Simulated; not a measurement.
SiH3: geometry relaxation

- system: SiH3, multiplicity 2
- method: B3LYP/def2-SVP, UKS

Figures and captions count atoms from 1; the log counts them from 0 in places.

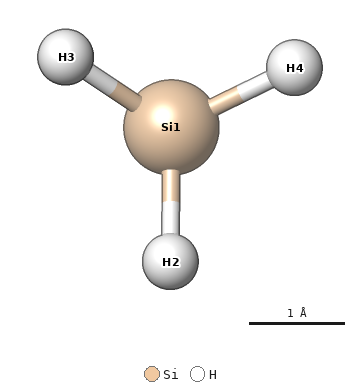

*The structure as given in the input (ball-and-stick view, seen on its broad side; atoms are numbered from 1 in the order of the input).*

Bond lengths as drawn: H–Si 1.49 Å.

Results in brief

- outcome: converged
- total energy: −291.158553 hartree
- basis functions: 33
- largest force: 0.007 eV/Å
- ⟨S²⟩: 0.751
- SCF solution under orbital rotations: stable
- dipole moment: 0.07 D
- hardware: 1 thread of Arm Neoverse V2, 24 GiB of memory available, shared host
- wall time: 2.1 s
- peak memory: 0.089 GiB

Input
```yaml
crystal:
  periodic: [false, false, false]
  atoms:
    - {symbol: Si, position_ang: [-0.706500, 0.881800, -0.390300]}
    - {symbol: H, position_ang: [-2.053000, 0.410100, -0.813000]}
    - {symbol: H, position_ang: [-0.034300, 1.540700, -1.540000]}
    - {symbol: H, position_ang: [-0.854500, 1.855700, 0.722100]}
basis:
  gaussian: {orbitals: def2-SVP}
magnetization: {spin_polarized: true, initial_magnetization: 1}
hamiltonian: {xc: {name: B3LYP}}
relax: {}
```

Launched with:
```bash
dft run run.yaml --threads 1 --pin off --max-ram 3480MiB --events-out events.jsonl --progress --plain --runs-dir runs
```

What the program printed
```
The last accepted step is kept in runs//last_step.txt (removed where the run ends without a failure and the disk answers)
Functional definition: B3LYP
  name "B3LYP"
  parameter a0 = 0.2
  parameter ax = 0.72
  parameter ac = 0.81
  exchange = (1 - a0 - ax)*slater_x + ax*b88_x + a0*exact_x
  correlation = (1 - ac)*vwn_rpa_c + ac*lyp_c
338 factors; integrals over basis functions are off by at most 1.2e-4 eV
mean field evaluation 1: about -7922.4801 eV, gradient 6.1e0 eV
mean field evaluation 2: about -7922.7744 eV, gradient 2.2e0 eV
mean field evaluation 4: about -7922.8194 eV, gradient 6.0e-2 eV
mean field evaluation 8: about -7922.8192 eV, gradient 8.1e-4 eV
mean field -7922.81916711 eV, -291.1582341117 hartree, gradient 2.0e-5 eV, S^2 0.751378; 0 other end points of the search recorded, 0 dependent functions left out
the calculation of the forces begins
reference -7922.81934949 eV, -291.1582408139 hartree; 9, 8 occupied and 24, 25 virtual orbitals, 338 factors
relax step   1: F+E_penalty+E_count = -7922.81916711 eV  Δ(F+E_penalty+E_count) = +0.000e0 eV  max|allowed force component| = 1.789e-1 eV/Å  Δτ_max = 0.0000 Å  (20 SCF iters, accepted)
these checks for a lower state are left out or cut short: starts, cluster_reference, orbital_swaps, neighbouring_geometries, increment
338 factors; integrals over basis functions are off by at most 1.3e-4 eV
mean field evaluation 16: about -7922.8269 eV, gradient 1.3e-5 eV
mean field -7922.82691683 eV, -291.1585189086 hartree, gradient 1.3e-5 eV, S^2 0.751544; 0 other end points of the search recorded, 0 dependent functions left out
the calculation of the forces begins
reference -7922.82709850 eV, -291.1585255847 hartree; 9, 8 occupied and 24, 25 virtual orbitals, 338 factors
relax step   2: F+E_penalty+E_count = -7922.82691683 eV  Δ(F+E_penalty+E_count) = -7.750e-3 eV  max|allowed force component| = 5.356e-2 eV/Å  Δτ_max = 0.0420 Å  (21 SCF iters, accepted)
these checks for a lower state are left out or cut short: starts, cluster_reference, orbital_swaps, neighbouring_geometries, increment
338 factors; integrals over basis functions are off by at most 1.3e-4 eV
mean field -7922.82765023 eV, -291.1585458605 hartree, gradient 7.4e-6 eV, S^2 0.751497; 0 other end points of the search recorded, 0 dependent functions left out
the calculation of the forces begins
reference -7922.82783209 eV, -291.1585525437 hartree; 9, 8 occupied and 24, 25 virtual orbitals, 338 factors
relax step   3: F+E_penalty+E_count = -7922.82765023 eV  Δ(F+E_penalty+E_count) = -7.334e-4 eV  max|allowed force component| = 6.602e-3 eV/Å  Δτ_max = 0.0102 Å  (20 SCF iters, accepted)
338 factors; integrals over basis functions are off by at most 1.3e-4 eV
mean field evaluation 32: about -7922.8276 eV, gradient 5.8e-3 eV
```

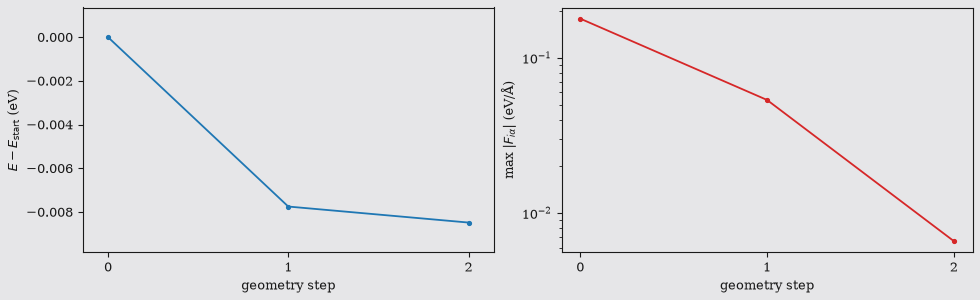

*Progress of the relaxation, step by step (the first geometry is step 0 here and step 1 in the log).*

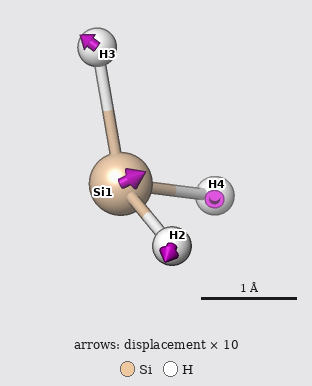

*The starting structure with the displacements as pink arrows, magnified 10 times (ball-and-stick view, seen at a tilt). The two geometries are laid on each other by the best rigid fit.*

The atom that moves furthest after the best rigid fit is Si1 (0.032 Å). Largest moves by element: Si 0.032 Å, H 0.024 Å. Distances before and after: Si1–H2 1.488 → 1.493 Å. After 2 geometry steps the energy has fallen by 0.008 eV. The largest force component goes from 0.18 to 0.0066 eV/Å. (Atoms are counted from 1 in the order of the input.)

```
mean field -7922.82765023 eV, -291.1585458605 hartree, gradient 7.4e-6 eV, S^2 0.751497; 1 other end points of the search recorded, 0 dependent functions left out
the calculation of the forces begins
reference -7922.82783209 eV, -291.1585525437 hartree; 9, 8 occupied and 24, 25 virtual orbitals, 338 factors
Total energy: -7922.82783209 eV, -291.1585525437 hartree
Atom 0 at    -0.724899     0.905692    -0.400337 Å, force    -0.001250    -0.006602     0.000455 eV/Å
Atom 1 at    -2.063116     0.388780    -0.813631 Å, force     0.000763     0.001196     0.000110 eV/Å
Atom 2 at    -0.014086     1.537164    -1.550976 Å, force     0.001212     0.002327    -0.002957 eV/Å
Atom 3 at    -0.846199     1.856664     0.743744 Å, force    -0.000725     0.003079     0.002391 eV/Å
Dipole moment:     0.007818    -0.010963     0.004362 e Å
```

Trajectory as extended XYZ (Å, eV, eV/Å), 3 frames, from step=1 to step=3
```
4
Properties=species:S:1:pos:R:3:forces:R:3 step=1 energy=-7922.81917
Si   -0.7065    0.8818   -0.3903   -0.1130   0.0860  -0.0533
H    -2.0530    0.4101   -0.8130   -0.0833  -0.1380  -0.0107
H    -0.0343    1.5407   -1.5400    0.1516   0.0056  -0.1149
H    -0.8545    1.8557    0.7221    0.0447   0.0464   0.1789
4
Properties=species:S:1:pos:R:3:forces:R:3 step=2 energy=-7922.82692
Si   -0.7305    0.9136   -0.4035    0.0266  -0.0536   0.0172
H    -2.0657    0.3826   -0.8137    0.0233   0.0413   0.0026
H    -0.0085    1.5358   -1.5535   -0.0342   0.0097   0.0155
H    -0.8436    1.8564    0.7494   -0.0157   0.0026  -0.0353
4
Properties=species:S:1:pos:R:3:forces:R:3 step=3 energy=-7922.82765
Si   -0.7249    0.9057   -0.4003   -0.0013  -0.0066   0.0005
H    -2.0631    0.3888   -0.8136    0.0008   0.0012   0.0001
H    -0.0141    1.5372   -1.5510    0.0012   0.0023  -0.0030
H    -0.8462    1.8567    0.7437   -0.0007   0.0031   0.0024
```
